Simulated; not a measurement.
# States layer by layer in Mg/Al(110)

The density of states of Mg/Al(110), projected onto the atoms of each layer (PBE, 4 × 5 k-points in the plane). Symbols along the top name the layers, the dashed line is the Fermi level. The brightest or darkest 1 % of values share one colour.

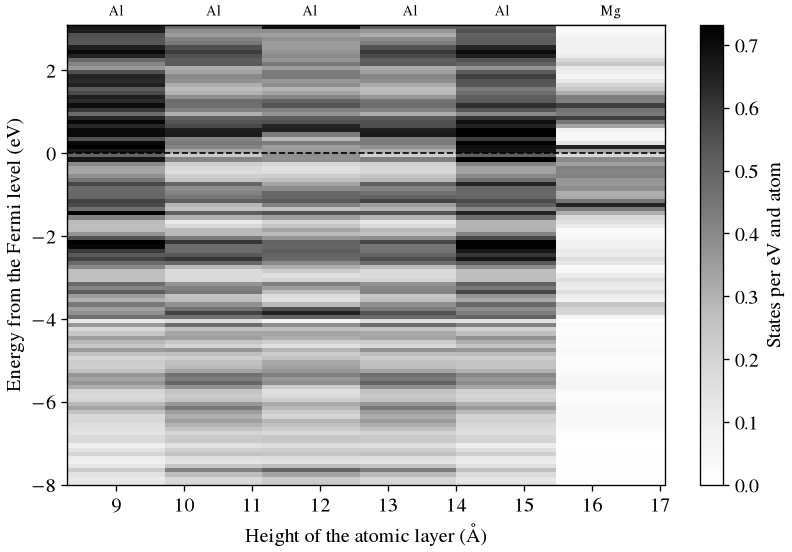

The filled Mg states in this window gather around −1.0 eV: 57 % of them lie within 0.75 eV of it. Within 1 eV of the Fermi level the Al layers at 9.0 and 14.7 Å have the most states, 0.57 per eV and atom, and the Mg layer at 16.3 Å (one atom a cell, where full layers have four) the fewest, 0.33. There is one Mg atom to 46.4 Å² of surface. Mg sits on the upper face alone. The lower face is bare. Only some of the empty bands were computed, so the map stops below the last of them and may lack states near its top.

Run time: 99 s on 4 threads of Arm Neoverse V2, shared host (relaxation of atoms and DOS, PBE, MgAl20, 21 atoms, k-mesh 4×5×1, cutoff 420 eV).
